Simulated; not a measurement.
# Calculations on GeH$_{2}$Cl$_{3}$F

**1. Relaxation**

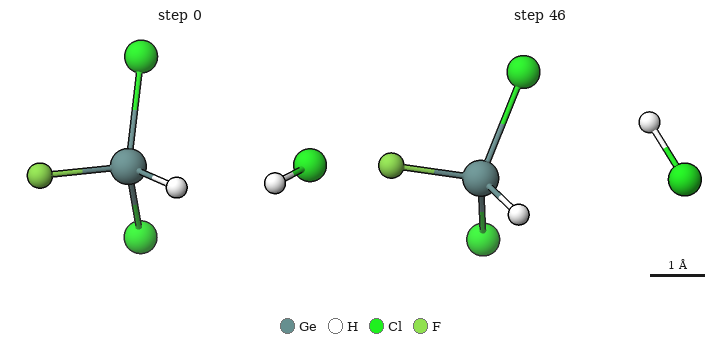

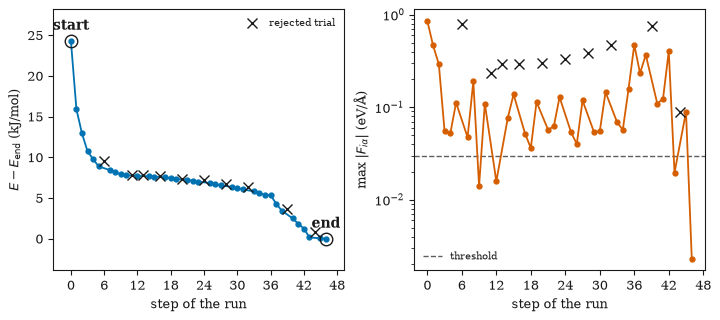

First and last geometry of a relaxation of GeH₂Cl₃F, with the history of the run. A ball-and-stick model, seen at a tilt.

The run was meant to prepare an end point of a later path (reaction) calculation, from a guessed geometry; whether the relaxed structure still is that end point isn't judged here.

Method: RKS BLYP/def2-SVP. Set-up: no spin polarisation; force threshold 0.03 eV/Å; at most 50 steps.

Question: Did the run converge, and what did it change?

Answer: It converged. The atom that moves furthest after the best rigid fit is an H atom (1.43 Å). Largest moves by element: H 1.43 Å, Cl 0.73 Å, Ge 0.27 Å, F 0.26 Å. Among the contacts that change: Cl–Ge 3.427 → 3.873 Å, Cl–H 1.339 → 1.306 Å, Cl–Ge 2.165 → 2.191 Å, Ge–H 1.551 → 1.539 Å. Among the angles between lasting bonds that change: Cl–Ge–Cl 111.6° → 109.6°. The energy falls by 24.3 kJ/mol in 36 accepted moves (46 points after the start). Largest force component: 0.85 eV/Å at the start, 0.0023 eV/Å at the end. The line search rejected the trial steps at points 6, 11, 13, 16, 20, 24, 28, 32 and more of the run, counted from 0. The forces were under the threshold at step 9 (counted from 0), but the run went on from there. Cost: 95 s on 2 threads of Arm Neoverse V1, on a shared host, peak memory 0.16 GiB.

| step | E − E(0), kJ/mol | largest force component, eV/Å | note |
| --- | --- | --- | --- |
| 0 | 0.00 | 0.8539 |  |
| 1 | -8.42 | 0.4653 |  |
| 2 | -11.38 | 0.2916 |  |
| 3 | -13.57 | 0.0548 |  |
| 4 | -14.53 | 0.0522 |  |
| 5 | -15.42 | 0.1120 |  |
| 6 | -14.71 | 0.7942 | rejected |
| 7 | -15.88 | 0.0473 |  |
| 8 | -16.11 | 0.1904 |  |
| 9 | -16.40 | 0.0140 |  |
| 10 | -16.51 | 0.1091 |  |
| 12 | -16.59 | 0.0158 |  |
| 14 | -16.63 | 0.0771 |  |
| 16 | -16.66 | 0.2909 | rejected |
| 18 | -16.86 | 0.0362 |  |
| 19 | -16.96 | 0.1142 |  |
| 21 | -17.08 | 0.0571 |  |
| 23 | -17.29 | 0.1285 |  |
| 25 | -17.47 | 0.0537 |  |
| 27 | -17.75 | 0.1183 |  |
| 29 | -17.94 | 0.0538 |  |
| 31 | -18.25 | 0.1454 |  |
| 33 | -18.49 | 0.0691 |  |
| 35 | -18.95 | 0.1572 |  |
| 37 | -19.99 | 0.2332 |  |
| 38 | -20.84 | 0.3683 |  |
| 40 | -21.82 | 0.1096 |  |
| 42 | -23.05 | 0.4039 |  |
| 44 | -23.44 | 0.0883 | rejected |
| 46 | -24.32 | 0.0023 |  |

**2. Relaxation**

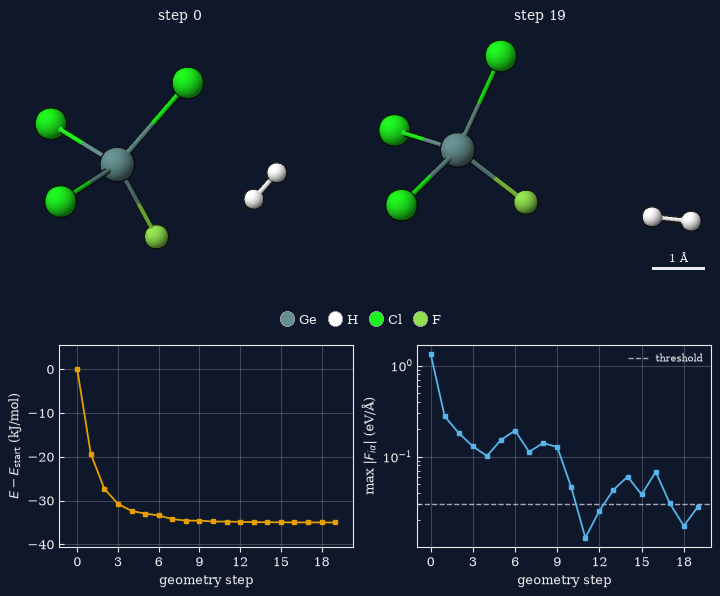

First and last geometry of a relaxation of GeH2Cl3F, with the history of the run. A ball-and-stick model, seen from a free direction.

The run was meant to prepare an end point of a later path (reaction) calculation, from a guessed geometry; whether the relaxed structure still is that end point isn't judged here.

The calculation used RKS BLYP/def2-SVP. (no spin polarisation; force threshold 0.03 eV/Å; at most 50 steps)

Read the history and describe the run.

It converged. The energy falls by 35.0 kJ/mol in 19 geometry steps. Largest force component: 1.3 eV/Å at the start, 0.028 eV/Å at the end. The forces were under the threshold at step 11 (counted from 0), but the run went on from there. The largest move after the best rigid fit is that of an H atom, 1.50 Å. Largest moves by element: H 1.50 Å, Cl 1.09 Å, F 0.78 Å, Ge 0.50 Å. Near-neighbour distances that change, for instance: H–H 0.719 → 0.768 Å, Cl–Ge 2.202 → 2.160 Å. Bond angles that change, for instance: F–Ge–Cl 115.3° → 107.7°, Cl–Ge–Cl 108.6° → 111.3°. The run took 41 s on 2 threads of Arm Neoverse V1, on a shared host, peak memory 0.16 GiB.

**3. Path**

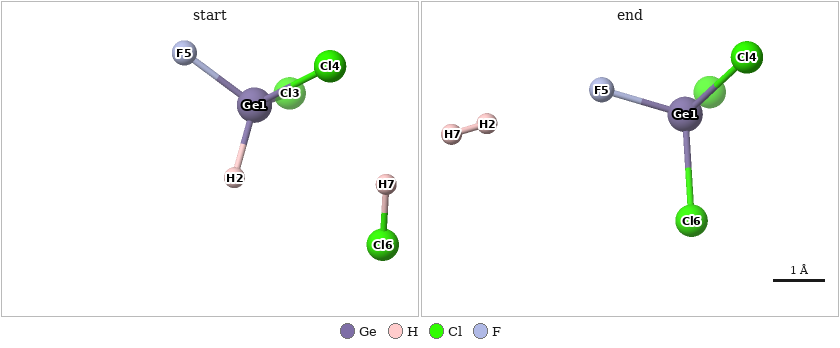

The two relaxed end points of a path for GeH2Cl3F, made up at the start of GeHCl$_{2}$F and HCl. A ball-and-stick model, seen from a free direction.

Level of theory: RKS BLYP/def2-SVP.

Settings: 7 movable images; climbing image; force threshold 0.05 eV/Å; iteration limit 60.

Start:
```xyz
7

Ge   -0.0165   -0.3268   -0.1667
H     0.2990   -0.7312    1.2840
Cl    1.7120   -0.3678   -1.4688
Cl   -0.9627    1.6473   -0.2621
F    -1.1902   -1.4455   -0.8297
Cl    1.6301    2.0511    2.4089
H     0.6482    2.4237    1.6334
```

End:
```xyz
7

Ge    0.5650    0.8359   -0.7835
H    -0.3613   -0.4632    2.9550
Cl    1.6711   -0.5255   -2.0449
Cl   -1.0498    1.7764   -1.8676
F    -0.1484   -0.1073    0.5076
Cl    1.8672    2.3041    0.1199
H    -0.4239   -0.5696    3.7125
```

> What barrier does the band find between them, and by what path?

Forward barrier 1.79 eV, backward barrier 2.13 eV, with image 4 at the top; the reaction energy is −0.35 eV. Breaking: Cl6–H7 (1.31 → 1.68 at the top → 5.14 Å), Ge1–H2 (1.54 → 1.81 at the top → 4.06 Å). Forming: Ge1–Cl6 (3.87 → 2.56 at the top → 2.16 Å), H2–H7 (3.19 → 0.95 at the top → 0.77 Å). The band converged in 16 iterations. The largest component of the band force went from 25 to 0.021 eV/Å. The climbing image converged on the top of the path. Its vibrational analysis gives one imaginary mode (1059i cm⁻¹), as a transition state must have.

Energies of the converged images:

| image | path (Å) | E (eV) |
| --- | --- | --- |
| 0 | 0.00 | 0.000 |
| 1 | 1.00 | 0.054 |
| 2 | 2.00 | 0.106 |
| 3 | 3.00 | 0.335 |
| 4 | 4.01 | 1.786 |
| 5 | 5.04 | 0.376 |
| 6 | 6.07 | -0.232 |
| 7 | 7.10 | -0.340 |
| 8 | 8.12 | -0.348 |

The geometry at the top of the path:

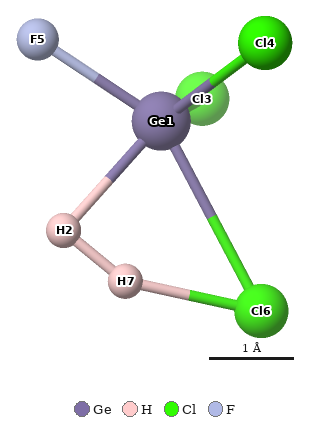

Limits of the set-up: the start holds two separate molecules, 2.6 Å apart at their closest, whose relative position is a soft coordinate and is computed without a dispersion correction.

Cost: 3.9 min on 2 threads of Arm Neoverse V1, with other jobs on the host, peak memory 0.18 GiB.
